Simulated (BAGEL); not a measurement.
**HF/STO-3G (density fitting with qzvpp-jkfit) run of CH6BClSi (SMILES CB([SiH3])Cl)**

Aim: the vertical ionisation energy of CH6BClSi at HF/STO-3G (density fitting with qzvpp-jkfit), from 2 runs. 

The results are computed with BAGEL 1.2.2.

## (1) The structure to begin with

The species is CH6BClSi (10 atoms), meant as a singlet with charge 0. As SMILES, `CB([SiH3])Cl`. Geometry: relaxed at PBE0-D4/def2-TZVP.

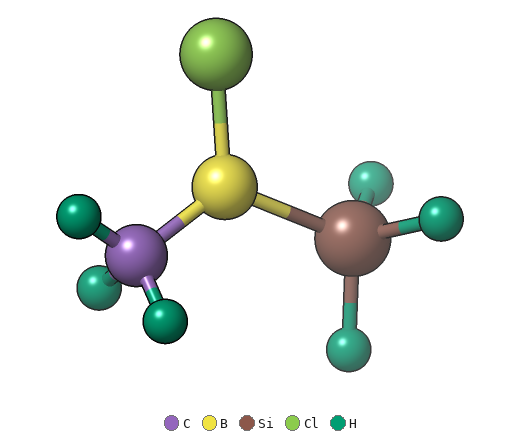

The structure, seen from a chosen angle (carbon purple, boron yellow, silicon brown, chlorine green, hydrogen teal).

## (2) A single-point energy at HF/STO-3G (density fitting with qzvpp-jkfit)

hf.json

```json
{ "bagel": [

{
  "title": "molecule",
  "basis": "sto-3g",
  "df_basis": "qzvpp-jkfit",
  "angstrom": "true",
  "geometry": [
    { "atom": "C", "xyz": [   -0.588400,    1.315500,   -0.663400 ] },
    { "atom": "B", "xyz": [   -0.310400,   -0.206800,   -0.540800 ] },
    { "atom": "Si", "xyz": [    0.767900,   -1.065900,    0.944300 ] },
    { "atom": "Cl", "xyz": [   -0.967600,   -1.307100,   -1.745200 ] },
    { "atom": "H", "xyz": [    0.323400,    1.898300,   -0.494700 ] },
    { "atom": "H", "xyz": [   -1.258500,    1.599000,    0.160600 ] },
    { "atom": "H", "xyz": [   -1.052300,    1.620900,   -1.602400 ] },
    { "atom": "H", "xyz": [    0.003000,   -2.179400,    1.569400 ] },
    { "atom": "H", "xyz": [    1.146300,   -0.093200,    2.007300 ] },
    { "atom": "H", "xyz": [    2.019900,   -1.632500,    0.367700 ] }
  ]
},
{
  "title": "hf"
},
{
  "title": "print",
  "file": "orbitals.molden",
  "orbitals": "true"
}

]}
```

The run is started by

```bash
BAGEL_NUM_THREADS=1 BAGEL hf.json > hf.out
```

The log of the run:

```text
* using 1 threads per process

  ===============================================================
  ===============================================================

  *** Geometry ***

  { "atom" : "C", "xyz" : [     -1.111915,      2.485935,     -1.253644 ] },
  { "atom" : "B", "xyz" : [     -0.586571,     -0.390795,     -1.021964 ] },
  { "atom" : "Si", "xyz" : [      1.451121,     -2.014259,      1.784468 ] },
  { "atom" : "Cl", "xyz" : [     -1.828499,     -2.470061,     -3.297950 ] },
  { "atom" : "H", "xyz" : [      0.611137,      3.587267,     -0.934848 ] },
  { "atom" : "H", "xyz" : [     -2.378220,      3.021672,      0.303490 ] },
  { "atom" : "H", "xyz" : [     -1.988559,      3.063057,     -3.028097 ] },
  { "atom" : "H", "xyz" : [      0.005669,     -4.118469,      2.965736 ] },
  { "atom" : "H", "xyz" : [      2.166193,     -0.176122,      3.793247 ] },
  { "atom" : "H", "xyz" : [      3.817058,     -3.084978,      0.694852 ] },

  Number of auxiliary basis functions:      514

  Since a DF basis is specified, we compute 2- and 3-index integrals:
    o Being stored without compression. Storage requirement is 0.005 GB

  Number of basis functions:       34
  Number of electrons      :       48

    * METHOD: MOLECULE                             0.20

  *** RHF ***

  === Nuclear Repulsion ===
   182.5203916414

      * DIIS with orbital gradients will be used.

  === RHF iteration (sto-3g) ===
      0       -805.43797695          0.01026622           0.03
      1       -805.49639110          0.00270506           0.02
      2       -805.50005631          0.00069778           0.02
      3       -805.50040805          0.00006926           0.02
      4       -805.50041151          0.00002342           0.02
      5       -805.50041202          0.00000453           0.02
      6       -805.50041203          0.00000092           0.02
      7       -805.50041204          0.00000013           0.02
      8       -805.50041204          0.00000003           0.02
      9       -805.50041204          0.00000001           0.02
    * SCF iteration converged.

    * Permanent dipole moment:
           (   -0.208827,    -0.601183,    -0.492232) a.u.

    * METHOD: HF                                   0.34

    * METHOD: PRINT                                0.00

  ===============================================================
```

It took 0.66 s on 1 thread of Arm Neoverse V1, shared host; peak memory 0.081 GiB.

## (3) The doublet cation, same level

input.json

```json
{ "bagel": [

{
  "title": "molecule",
  "basis": "sto-3g",
  "df_basis": "qzvpp-jkfit",
  "angstrom": true,
  "geometry": [
    { "atom": "C", "xyz": [   -0.588400,    1.315500,   -0.663400 ] },
    { "atom": "B", "xyz": [   -0.310400,   -0.206800,   -0.540800 ] },
    { "atom": "Si", "xyz": [    0.767900,   -1.065900,    0.944300 ] },
    { "atom": "Cl", "xyz": [   -0.967600,   -1.307100,   -1.745200 ] },
    { "atom": "H", "xyz": [    0.323400,    1.898300,   -0.494700 ] },
    { "atom": "H", "xyz": [   -1.258500,    1.599000,    0.160600 ] },
    { "atom": "H", "xyz": [   -1.052300,    1.620900,   -1.602400 ] },
    { "atom": "H", "xyz": [    0.003000,   -2.179400,    1.569400 ] },
    { "atom": "H", "xyz": [    1.146300,   -0.093200,    2.007300 ] },
    { "atom": "H", "xyz": [    2.019900,   -1.632500,    0.367700 ] }
  ]
},
{
  "title": "uhf",
  "charge": 1,
  "nopen": 1
},
{
  "title": "print",
  "file": "orbitals.molden",
  "orbitals": true
}

]}
```

The run is started by

```bash
BAGEL_NUM_THREADS=1 BAGEL input.json > input.out
```

The log of the run:

```text
* using 1 threads per process

  ===============================================================
  ===============================================================

  *** Geometry ***

  { "atom" : "C", "xyz" : [     -1.111915,      2.485935,     -1.253644 ] },
  { "atom" : "B", "xyz" : [     -0.586571,     -0.390795,     -1.021964 ] },
  { "atom" : "Si", "xyz" : [      1.451121,     -2.014259,      1.784468 ] },
  { "atom" : "Cl", "xyz" : [     -1.828499,     -2.470061,     -3.297950 ] },
  { "atom" : "H", "xyz" : [      0.611137,      3.587267,     -0.934848 ] },
  { "atom" : "H", "xyz" : [     -2.378220,      3.021672,      0.303490 ] },
  { "atom" : "H", "xyz" : [     -1.988559,      3.063057,     -3.028097 ] },
  { "atom" : "H", "xyz" : [      0.005669,     -4.118469,      2.965736 ] },
  { "atom" : "H", "xyz" : [      2.166193,     -0.176122,      3.793247 ] },
  { "atom" : "H", "xyz" : [      3.817058,     -3.084978,      0.694852 ] },

  Number of auxiliary basis functions:      514

  Since a DF basis is specified, we compute 2- and 3-index integrals:
    o Being stored without compression. Storage requirement is 0.005 GB

  Number of basis functions:       34
  Number of electrons      :       48

    * METHOD: MOLECULE                             0.20

  *** Open-shell HF ***

  === Nuclear Repulsion ===
   182.5203916414

      * DIIS with orbital gradients will be used.

  === UHF iteration (sto-3g) ===
      0       -805.04820431          0.03142637           0.05
      1       -805.16337638          0.01544065           0.05
      2       -805.18399188          0.00580576           0.05
      3       -805.18808215          0.00116272           0.05
      4       -805.18867615          0.00058773           0.05
      5       -805.18893883          0.00033080           0.05
      6       -805.18906368          0.00015318           0.05
      7       -805.18909043          0.00008600           0.05
      8       -805.18909876          0.00005053           0.05
      9       -805.18910189          0.00003831           0.05
     10       -805.18910386          0.00002006           0.05
     11       -805.18910451          0.00001082           0.05
     12       -805.18910466          0.00000635           0.05
     13       -805.18910472          0.00000326           0.05
     14       -805.18910473          0.00000179           0.05
     15       -805.18910474          0.00000090           0.05
     16       -805.18910474          0.00000055           0.05
     17       -805.18910474          0.00000020           0.05
     18       -805.18910474          0.00000012           0.05
     19       -805.18910474          0.00000007           0.05
     20       -805.18910474          0.00000003           0.05
     21       -805.18910474          0.00000002           0.05
     22       -805.18910474          0.00000001           0.05
     23       -805.18910474          0.00000001           0.05
    * SCF iteration converged.

    * S^2 (UHF) is 0.7542

    * Permanent dipole moment:
           (   -0.483336,    -0.548456,    -0.893982) a.u.

    * METHOD: UHF                                  1.21

    * METHOD: PRINT                                0.00

  ===============================================================
```

Wall time 1.6 s (1 thread of Arm Neoverse V1, shared host); peak memory 0.081 GiB.

## (4) Summary of results

Level: HF/STO-3G (density fitting with qzvpp-jkfit).

```
                                          quantity          value
                    singlet CH6BClSi: total energy  -805.50041 Eh
                   singlet CH6BClSi: dipole moment         2.04 D
                     singlet CH6BClSi: HOMO energy       -9.04 eV
                     singlet CH6BClSi: LUMO energy        5.91 eV
                   singlet CH6BClSi: HOMO–LUMO gap       14.94 eV
                      doublet cation: total energy  -805.18910 Eh
                              doublet cation: ⟨S²⟩          0.754
vertical ionisation energy (to the doublet cation)       8.471 eV
```

**Reading.** The vertical ionisation energy comes to 8.47 eV (195 kcal/mol). The negative HOMO energy of the first species, 9.04 eV, lies 0.57 eV above that difference. In a minimal basis such a difference can be off by several eV, whatever the method.
